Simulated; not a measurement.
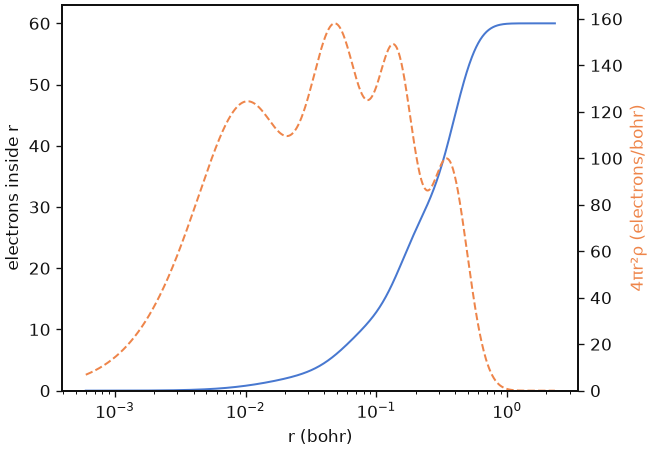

System: Po²⁴⁺ (Z = 84, 60 electrons), configuration [Kr] 4d10 4f14. All numbers are computed, not measured: Dirac Kohn-Sham, PBE, spin-unpolarised, spherical densities, point nucleus (the in-house radial solver).

The plot shows the number of electrons inside radius r (solid) and the radial density 4πr²ρ (dashed).

> What does the plot show?

The count levels off at 60 electrons. Half of them lie within 0.241 bohr, 90 % within 0.527 bohr and 99 % within 0.783 bohr. The radial density has minima at 0.0207, 0.0859 and 0.247 bohr, where the count stands at 2.0, 11.1 and 30.5; these part the shells that the density resolves.

Run time: the run behind this took 0.19 s (wall time) on one thread (processor not recorded).
